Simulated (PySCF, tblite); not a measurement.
# C3H6O: changes of charge

Wanted: changes of charge for C3H6O (`C1COC1`).

Computed with tblite 0.8.0 and PySCF 2.14.0 and routines of our own; the level stands in each step. Atoms count from 0.

### 1 The starting structure

10 atoms, charge 0, multiplicity 1; geometry from: start built from the parent or by distance geometry.

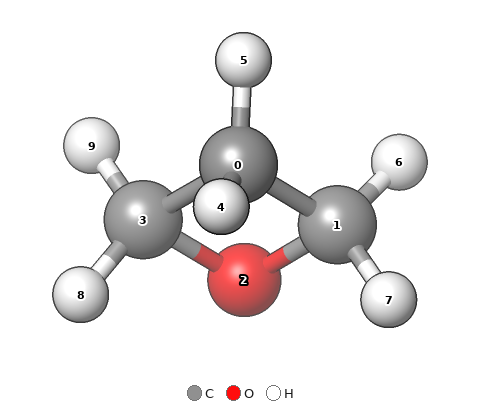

The starting geometry (carbon grey, oxygen red, hydrogen white).

### 2 Optimising the geometry with GFN2-xTB

Job settings and geometry (Å):

```
{"job": {"kind": "relax", "xc": "GFN2-xTB", "basis": "xTB"}, "charge": 0, "multiplicity": 1}
C     -0.062800     0.575400    -0.468200
C      1.057300    -0.202000     0.072500
O      0.168200    -0.973900     0.825300
C     -0.974900    -0.338400     0.291400
H     -0.194000     1.603700    -0.073500
H     -0.151800     0.520700    -1.565800
H      1.624800    -0.842800    -0.624800
H      1.690000     0.451600     0.745400
H     -1.530100     0.149900     1.129100
H     -1.609000    -0.935000    -0.376400
```

Launch:

```
$ OMP_NUM_THREADS=1 python redox_run.py task.json out
```

One launch serves the whole session: the jobs run in the order shown.

The program printed:

```text
step      E/eV     max force
  0    -367.36641    3.319
  1    -367.54448    0.747
  2    -367.58399    0.671
  3    -367.66271    0.533
  4    -367.67565    0.385
  5    -367.69029    0.251
  6    -367.69569    0.213
  7    -367.69820    0.102
  8    -367.69896    0.073
  9    -367.69953    0.063
 10    -367.69992    0.071
 11    -367.70016    0.049
 12    -367.70027    0.026
 13    -367.70033    0.019
 14    -367.70038    0.018
 15    -367.70042    0.015
 16    -367.70045    0.015
 17    -367.70046    0.011
 18    -367.70047    0.009
```

Along the way:

```csv
step,energy from step 0 (eV),largest force (eV/Å)
0,0.0000,3.3188
1,-0.1781,0.7472
2,-0.2176,0.6713
3,-0.2963,0.5326
4,-0.3092,0.3855
5,-0.3239,0.2510
6,-0.3293,0.2133
7,-0.3318,0.1022
8,-0.3326,0.0728
9,-0.3331,0.0630
10,-0.3335,0.0705
11,-0.3338,0.0489
12,-0.3339,0.0256
13,-0.3339,0.0191
14,-0.3340,0.0182
15,-0.3340,0.0153
16,-0.3340,0.0152
17,-0.3341,0.0107
18,-0.3341,0.0094
```

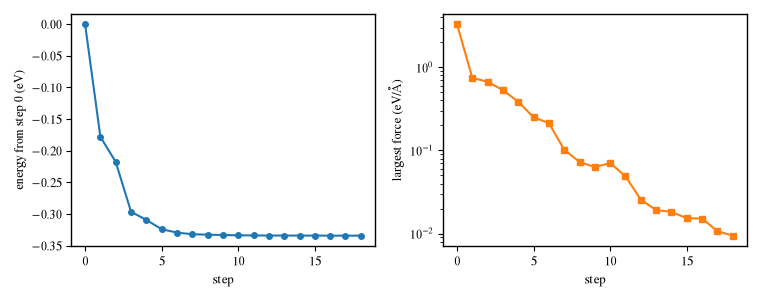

Energy and largest force along the relaxation.

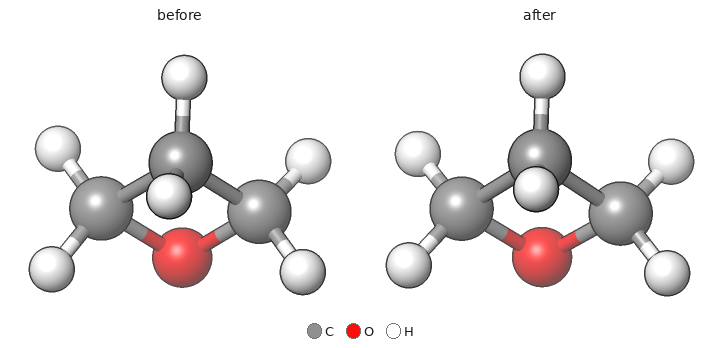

The geometry before (left) and after (right).

Close pairs (by a distance rule), those that changed most:

```csv
bond,before (Å),after (Å),change (Å)
C0–C1,1.467,1.531,+0.065
C1–H7,1.132,1.094,-0.038
C0–C3,1.498,1.531,+0.033
C1–O2,1.398,1.430,+0.032
C3–H8,1.117,1.093,-0.024
C0–H4,1.109,1.086,-0.023
O2–C3,1.413,1.430,+0.017
C0–H5,1.103,1.086,-0.016
```

The end geometry stands in the next job.

### 3 Harmonic vibrations with GFN2-xTB

Job settings and geometry (Å):

```
{"job": {"kind": "ir", "xc": "GFN2-xTB", "basis": "xTB"}, "charge": 0, "multiplicity": 1}
C     -0.089593     0.622951    -0.490429
C      1.064231    -0.191016     0.102006
O      0.154880    -1.019258     0.831124
C     -0.983456    -0.334040     0.303009
H     -0.129836     1.659952    -0.168808
H     -0.191782     0.568039    -1.570660
H      1.649650    -0.771513    -0.617115
H      1.739757     0.352938     0.768135
H     -1.585438     0.121598     1.093981
H     -1.610647    -1.000342    -0.296299
```

The program printed:

```text
mode    cm-1     km/mol
  1     125.6      6.68
  2     783.5      1.64
  3     798.8      0.99
  4     838.1      0.01
  5    1011.0     29.09
  6    1014.3     19.96
  7    1078.9     63.23
  8    1094.1     11.32
  9    1111.0      0.07
 10    1112.9     11.30
 11    1163.6      0.01
 12    1167.2      0.00
 13    1228.6      3.55
 14    1263.5      0.52
 15    1271.8      6.96
 16    1462.4      0.63
 17    1476.4      2.73
 18    1491.1      0.06
 19    2920.9     74.68
 20    2923.1     14.78
 21    2946.6     24.26
 22    2948.2     79.70
 23    3031.4     41.76
 24    3033.6     27.96
ZPE 223.082  H(298)-E 236.103  G(298)-E 154.290 kJ/mol  S 274.40 J/(mol K)
```

Which atoms move in the most intense modes:

```csv
cm⁻¹,km/mol,atoms
1011,29.1,"O2 29 %, C1 14 %, C3 14 %, C0 12 %"
1014,20.0,"C1 20 %, C3 19 %, C0 16 %, H5 15 %"
1079,63.2,"O2 41 %, C3 23 %, C1 23 %"
2921,74.7,"H6 46 %, H7 32 %"
2947,24.3,"H7 52 %, H6 36 %"
2948,79.7,"H8 53 %, H9 36 %"
3031,41.8,"H5 47 %, H4 42 %"
3034,28.0,"H4 50 %, H5 45 %"
```

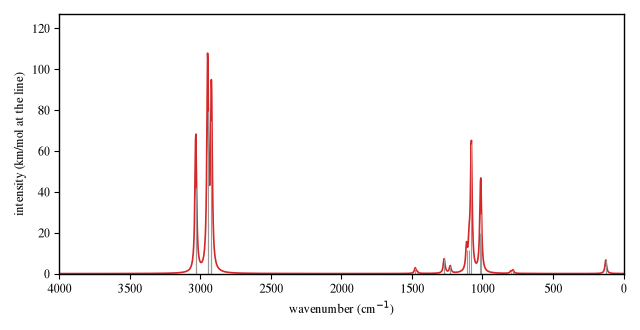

The infrared spectrum from these modes, unscaled. Lines are broadened to a width of 14 cm⁻¹ (Lorentzian).

### 4 Optimising the geometry at PBE0-D3(BJ)/def2-SVP

The job, as its differences from that of step 3:

```diff
@@ -1,2 +1,2 @@
-{"job": {"kind": "ir", "xc": "GFN2-xTB", "basis": "xTB"}, "charge": 0, "multiplicity": 1}
+{"job": {"xc": "PBE0", "basis": "def2-SVP", "d3": "d3bj", "grid": 1, "kind": "geom"}, "charge": 0, "multiplicity": 1}
 C     -0.089593     0.622951    -0.490429
```

The program printed:

```text
step   0  E = -192.74390128  max force = 0.013878
step   1  E = -192.74457233  max force = 0.003141
step   2  E = -192.74459622  max force = 0.000154
step   3  E = -192.74460291  max force = 0.000757
step   4  E = -192.74460752  max force = 0.001137
step   5  E = -192.74461101  max force = 0.000501
step   6  E = -192.74461093  max force = 0.000758
step   7  E = -192.74460935  max force = 0.000688
step   8  E = -192.74460852  max force = 0.000145
step   9  E = -192.74460726  max force = 0.000021
optimisation converged
```

Wall time 19 s (1 thread of Arm Neoverse V1, shared host); peak memory 0.37 GiB.

Step by step:

```csv
step,energy from step 0 (eV),largest force component (eV/Å)
0,0.0000,0.7136
1,-0.0183,0.1615
2,-0.0189,0.0079
3,-0.0191,0.0389
4,-0.0192,0.0585
5,-0.0193,0.0258
6,-0.0193,0.0390
7,-0.0193,0.0354
8,-0.0192,0.0075
9,-0.0192,0.0011
```

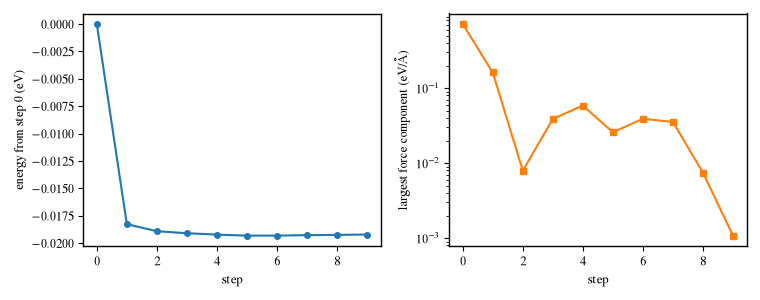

Energy and force, step by step.

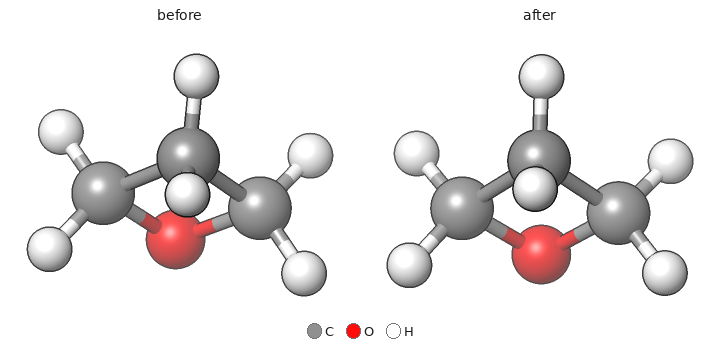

Before and after, at one scale.

Distances of close pairs at the start and the end, largest changes first:

```csv
bond,before (Å),after (Å),change (Å)
C0–H5,1.086,1.098,+0.012
C0–H4,1.086,1.098,+0.012
C3–H8,1.093,1.105,+0.012
C1–H7,1.094,1.105,+0.011
C3–H9,1.094,1.105,+0.011
C1–H6,1.094,1.105,+0.011
C1–O2,1.430,1.424,-0.006
O2–C3,1.430,1.424,-0.005
```

The next job starts from the end point, and lists it.

```csv
at the end point,value
point group (found at 0.08 Å tolerance),C2v
"rotational constants (GHz, main isotopes)","12.234, 11.903, 6.822"
dipole moment (D),1.93
```

### 5 Harmonic vibrations (C₃H₆O): PBE0-D3(BJ)/def2-SVP

Job settings and geometry (Å):

```
{"job": {"xc": "PBE0", "basis": "def2-SVP", "d3": "d3bj", "grid": 2, "kind": "hessian"}, "charge": 0, "multiplicity": 1}
C     -0.168211     0.566527    -0.537500
C      1.076275    -0.109086     0.051200
O      0.286976    -0.941086     0.895875
C     -0.925559    -0.379589     0.402383
H     -0.274125     1.637222    -0.316117
H     -0.334675     0.403542    -1.610951
H      1.685214    -0.692992    -0.662625
H      1.753250     0.549631     0.624630
H     -1.517219     0.107746     1.198305
H     -1.565953    -1.132261    -0.092311
```

The program printed:

```text
coarse grid: 8064 points
cycle   1  E = -192.6512285965  dE =  4.458e-01  |g| = 5.420e-01  |ddm| = 3.093e+00
cycle   2  E = -192.5831168598  dE =  6.811e-02  |g| = 8.140e-01  |ddm| = 1.243e+00
cycle   3  E = -192.7093633043  dE = -1.262e-01  |g| = 5.444e-02  |ddm| = 7.653e-01
cycle   4  E = -192.7098676463  dE = -5.043e-04  |g| = 2.390e-02  |ddm| = 5.855e-02
cycle   5  E = -192.7100056968  dE = -1.381e-04  |g| = 5.103e-03  |ddm| = 2.538e-02
cycle   6  E = -192.7100114934  dE = -5.797e-06  |g| = 2.643e-04  |ddm| = 4.239e-03
final grid: 77064 points
cycle   7  E = -192.7445785557  dE = -9.846e-06  |g| = 9.792e-03  |ddm| = 2.032e-02
cycle   8  E = -192.7445575143  dE =  2.104e-05  |g| = 1.442e-02  |ddm| = 1.709e-02
cycle   9  E = -192.7445982473  dE = -4.073e-05  |g| = 9.592e-04  |ddm| = 1.022e-02
cycle  10  E = -192.7445984626  dE = -2.153e-07  |g| = 9.590e-05  |ddm| = 1.063e-03
cycle  11  E = -192.7445984644  dE = -1.770e-09  |g| = 1.198e-05  |ddm| = 8.187e-05
cycle  12  E = -192.7445984644  dE = -3.308e-11  |g| = 2.683e-06  |ddm| = 1.748e-05
converged SCF energy = -192.7445984644

mode    cm-1
  1      70.4
  2     764.7
  3     827.5
  4     841.1
  5     971.4
  6     975.0
  7    1094.2
  8    1113.9
  9    1158.0
 10    1176.4
 11    1191.0
 12    1224.7
 13    1259.7
 14    1315.2
 15    1389.4
 16    1464.8
 17    1499.1
 18    1531.6
 19    3030.0
 20    3041.4
 21    3086.1
 22    3086.2
 23    3107.9
 24    3174.4
ZPE 229.648  H(298)-E 242.894  G(298)-E 162.245 kJ/mol  S 270.50 J/(mol K)
```

Run time: 69 s. Hardware: 1 thread of Arm Neoverse V1, shared host; peak memory 1.3 GiB.

Zero-point energy 229.65 kJ/mol (xTB gave 223.08).

### 6 Single point (C₃H₆O): wB97X-D3(BJ)/ma-def2-TZVP

Geometry: PBE0-D3(BJ)/def2-SVP.

The job, as its differences from that of step 5:

```diff
@@ -1,2 +1,2 @@
-{"job": {"xc": "PBE0", "basis": "def2-SVP", "d3": "d3bj", "grid": 2, "kind": "hessian"}, "charge": 0, "multiplicity": 1}
+{"job": {"kind": "sp", "xc": "wB97X", "basis": "ma-def2-TZVP", "d3": "d3bj", "grid": 2}, "charge": 0, "multiplicity": 1}
 C     -0.168211     0.566527    -0.537500
```

The program printed:

```text
coarse grid: 8064 points
cycle   1  E = -193.1949905219  dE =  6.513e-01  |g| = 6.090e-01  |ddm| = 2.119e+00
cycle   2  E = -193.1838504864  dE =  1.114e-02  |g| = 7.063e-01  |ddm| = 8.020e-01
cycle   3  E = -193.2659206962  dE = -8.207e-02  |g| = 3.723e-02  |ddm| = 4.059e-01
cycle   4  E = -193.2661946199  dE = -2.739e-04  |g| = 1.484e-02  |ddm| = 4.147e-02
cycle   5  E = -193.2662445951  dE = -4.998e-05  |g| = 4.447e-03  |ddm| = 1.675e-02
cycle   6  E = -193.2662494925  dE = -4.897e-06  |g| = 4.165e-04  |ddm| = 4.586e-03
final grid: 77064 points
cycle   7  E = -193.2598242080  dE = -3.831e-05  |g| = 5.432e-03  |ddm| = 3.400e-02
cycle   8  E = -193.2598233640  dE =  8.439e-07  |g| = 5.985e-03  |ddm| = 5.630e-03
cycle   9  E = -193.2598290421  dE = -5.678e-06  |g| = 3.298e-04  |ddm| = 2.976e-03
cycle  10  E = -193.2598290634  dE = -2.131e-08  |g| = 1.710e-04  |ddm| = 4.211e-04
cycle  11  E = -193.2598290704  dE = -6.941e-09  |g| = 2.202e-05  |ddm| = 1.388e-04
converged SCF energy = -193.2598290704
```

Wall time 6 s (1 thread of Arm Neoverse V1, shared host); peak memory 0.59 GiB.

### 7 Single point (C₃H₆O+ (doublet)): wB97X-D3(BJ)/ma-def2-TZVP

Geometry: PBE0-D3(BJ)/def2-SVP, that of another charge or spin state.

The job, as its differences from that of step 6:

```diff
@@ -1,2 +1,2 @@
-{"job": {"kind": "sp", "xc": "wB97X", "basis": "ma-def2-TZVP", "d3": "d3bj", "grid": 2}, "charge": 0, "multiplicity": 1}
+{"job": {"kind": "sp", "xc": "wB97X", "basis": "ma-def2-TZVP", "d3": "d3bj", "grid": 2}, "charge": 1, "multiplicity": 2}
 C     -0.168211     0.566527    -0.537500
```

The program printed:

```text
final grid: 77064 points
cycle   1  E = -192.8182364480  dE =  1.388e-02  |g| = 4.860e-01  |ddm| = 4.879e-01
cycle   2  E = -192.7704772882  dE =  4.776e-02  |g| = 6.046e-01  |ddm| = 4.789e-01
cycle   3  E = -192.8998138230  dE = -1.293e-01  |g| = 3.035e-02  |ddm| = 2.922e-01
cycle   4  E = -192.9005328735  dE = -7.191e-04  |g| = 1.828e-02  |ddm| = 3.293e-02
cycle   5  E = -192.9008894470  dE = -3.566e-04  |g| = 9.040e-03  |ddm| = 1.946e-02
cycle   6  E = -192.9010984638  dE = -2.090e-04  |g| = 2.655e-03  |ddm| = 2.267e-02
cycle   7  E = -192.9011235072  dE = -2.504e-05  |g| = 9.765e-04  |ddm| = 8.422e-03
cycle   8  E = -192.9011251825  dE = -1.675e-06  |g| = 3.412e-04  |ddm| = 2.072e-03
cycle   9  E = -192.9011253563  dE = -1.738e-07  |g| = 9.335e-05  |ddm| = 6.659e-04
cycle  10  E = -192.9011253731  dE = -1.682e-08  |g| = 2.325e-05  |ddm| = 2.495e-04
cycle  11  E = -192.9011253741  dE = -9.216e-10  |g| = 9.133e-06  |ddm| = 4.630e-05
converged SCF energy = -192.9011253741
```

It took 13 s on 1 thread of Arm Neoverse V1, shared host; peak memory 0.64 GiB.

### 8 Relaxing the molecule with GFN2-xTB

This step treats C₃H₆O+ (doublet), labelled `C1C[O+]C1` (the label fixes atoms and charge, not where charge and spin sit).

Job settings and geometry (Å):

```
{"job": {"kind": "relax", "xc": "GFN2-xTB", "basis": "xTB"}, "charge": 1, "multiplicity": 2}
C     -0.152000     0.560400    -0.542800
C      1.065500    -0.100400     0.028200
O      0.304400    -0.948700     0.899100
C     -0.928100    -0.365000     0.381800
H     -0.277300     1.633400    -0.304800
H     -0.345700     0.401800    -1.619700
H      1.685600    -0.687200    -0.673600
H      1.764700     0.558600     0.629700
H     -1.508200     0.100900     1.197100
H     -1.575300    -1.134900    -0.087000
```

The program printed:

```text
step      E/eV     max force
  0    -353.54577    2.512
  1    -353.65161    0.716
  2    -353.66611    0.265
  3    -353.67134    0.202
  4    -353.67713    0.169
  5    -353.67892    0.153
  6    -353.68181    0.097
  7    -353.68245    0.055
  8    -353.68264    0.026
  9    -353.68269    0.021
 10    -353.68273    0.010
 11    -353.68274    0.009
```

The steps of the relaxation:

```csv
step,energy from step 0 (eV),largest force (eV/Å)
0,0.0000,2.5120
1,-0.1058,0.7165
2,-0.1203,0.2654
3,-0.1256,0.2016
4,-0.1314,0.1694
5,-0.1332,0.1533
6,-0.1360,0.0969
7,-0.1367,0.0550
8,-0.1369,0.0261
9,-0.1369,0.0205
10,-0.1370,0.0104
11,-0.1370,0.0086
```

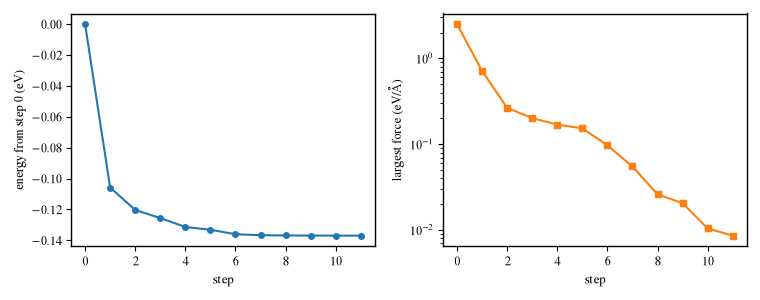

Energy and force, step by step.

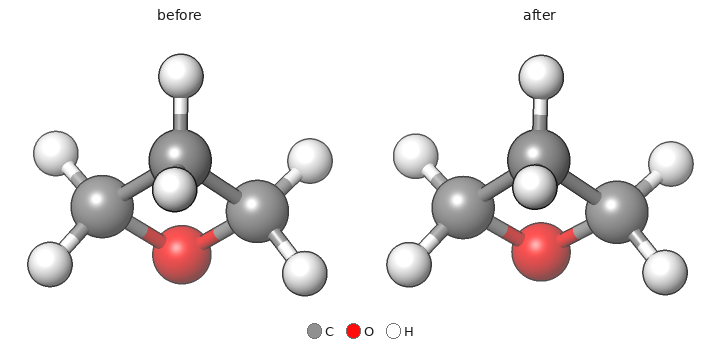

The geometry before (left) and after (right).

Distances of close pairs at the start and the end, largest changes first:

```csv
bond,before (Å),after (Å),change (Å)
O2–C3,1.459,1.393,-0.066
C1–O2,1.434,1.393,-0.042
C1–H7,1.134,1.105,-0.029
C0–C1,1.498,1.518,+0.019
C0–H4,1.106,1.093,-0.013
C0–H5,1.106,1.093,-0.013
C3–H9,1.110,1.105,-0.005
C0–C3,1.521,1.518,-0.003
```

The next job starts from the end point, and lists it.

### 9 Vibrational analysis with GFN2-xTB

Job settings and geometry (Å):

```
{"job": {"kind": "ir", "xc": "GFN2-xTB", "basis": "xTB"}, "charge": 1, "multiplicity": 2}
C     -0.170060     0.570330    -0.543910
C      1.062003    -0.099249     0.036878
O      0.282834    -0.912969     0.855865
C     -0.911556    -0.369746     0.388712
H     -0.280777     1.638496    -0.340880
H     -0.341221     0.431024    -1.614110
H      1.706315    -0.688354    -0.640522
H      1.770881     0.518215     0.617296
H     -1.514917     0.069598     1.203278
H     -1.569764    -1.138382    -0.054776
```

The program printed:

```text
mode    cm-1     km/mol
  1     236.1     26.38
  2     662.3      0.00
  3     685.5     64.76
  4     849.5     18.41
  5     937.6      0.00
  6     953.9      0.87
  7     956.3      0.05
  8     979.3     65.54
  9     985.5    151.06
 10    1014.1      0.37
 11    1065.7     61.16
 12    1136.8     20.20
 13    1166.1      1.01
 14    1217.3     23.63
 15    1227.8      1.82
 16    1298.3    349.24
 17    1327.9     66.67
 18    1373.3     53.16
 19    2787.5    108.19
 20    2791.9      2.18
 21    2839.0    215.63
 22    2856.8      6.38
 23    2955.3     39.19
 24    2981.4     57.97
ZPE 211.052  H(298)-E 224.110  G(298)-E 143.043 kJ/mol  S 271.90 J/(mol K)
```

The strongest bands and the atoms that carry them (share of the mass-weighted mode):

```csv
cm⁻¹,km/mol,atoms
686,64.8,"H4 25 %, H5 25 %, H9 11 %, H6 10 %"
979,65.5,"C1 20 %, C3 20 %, H4 19 %, H5 15 %"
986,151.1,"C0 21 %, H6 14 %, H9 14 %, H8 14 %"
1066,61.2,"O2 37 %, C1 12 %, C3 12 %"
1298,349.2,"H8 22 %, H9 22 %, H7 22 %, H6 22 %"
1328,66.7,"H4 16 %, H5 16 %, H7 15 %, H6 15 %"
2788,108.2,"H6 30 %, H7 28 %, H9 17 %, H8 16 %"
2839,215.6,"H7 26 %, H6 24 %, H8 23 %, H9 23 %"
```

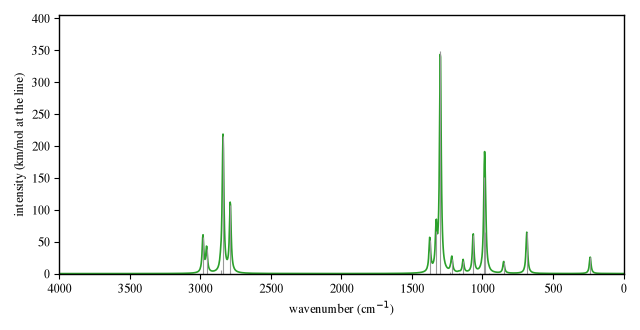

The infrared spectrum from these modes, unscaled. Lines are broadened to a width of 14 cm⁻¹ (Lorentzian).

### 10 Optimising the geometry at PBE0-D3(BJ)/def2-SVP

This step treats C3H6O+ (doublet), labelled `C1C[O+]C1` (the label fixes atoms and charge, not where charge and spin sit).

The job, as its differences from that of step 9:

```diff
@@ -1,2 +1,2 @@
-{"job": {"kind": "ir", "xc": "GFN2-xTB", "basis": "xTB"}, "charge": 1, "multiplicity": 2}
+{"job": {"xc": "PBE0", "basis": "def2-SVP", "d3": "d3bj", "grid": 1, "kind": "geom"}, "charge": 1, "multiplicity": 2}
 C     -0.170060     0.570330    -0.543910
```

The program printed:

```text
step   0  E = -192.39812930  max force = 0.017247
step   1  E = -192.40056155  max force = 0.005669
step   2  E = -192.40062340  max force = 0.000367
step   3  E = -192.40062470  max force = 0.000037
optimisation converged
```

It took 13 s on 1 thread of Arm Neoverse V1, shared host; peak memory 0.37 GiB.

The steps of the relaxation:

```csv
step,energy from step 0 (eV),largest force component (eV/Å)
0,0.0000,0.8869
1,-0.0662,0.2915
2,-0.0679,0.0189
3,-0.0679,0.0019
```

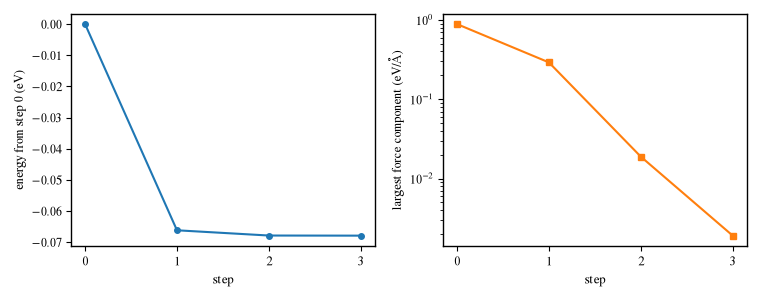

Energy and largest force along the relaxation.

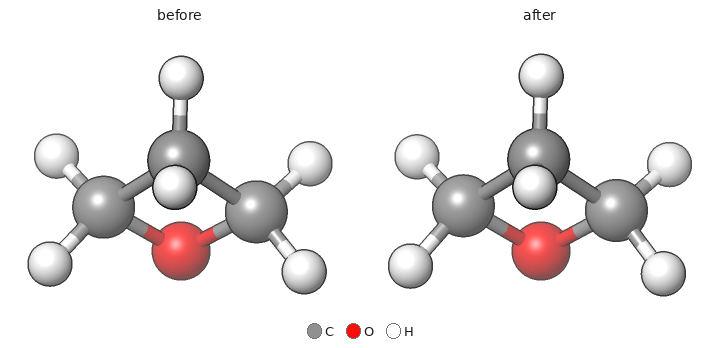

Before and after, at one scale.

Close pairs (by a distance rule), those that changed most:

```csv
bond,before (Å),after (Å),change (Å)
O2–C3,1.393,1.417,+0.024
C1–O2,1.393,1.417,+0.024
C3–H9,1.105,1.114,+0.010
C3–H8,1.105,1.114,+0.010
C1–H7,1.105,1.114,+0.010
C1–H6,1.105,1.114,+0.009
C0–H5,1.093,1.100,+0.007
C0–H4,1.093,1.100,+0.007
```

The end geometry stands in the next job.

```csv
at the end point,value
point group (found at 0.08 Å tolerance),C2v
"rotational constants (GHz, main isotopes)","12.415, 11.989, 6.889"
⟨S²⟩,0.755
```

(Part 1 of 2 ends here.)
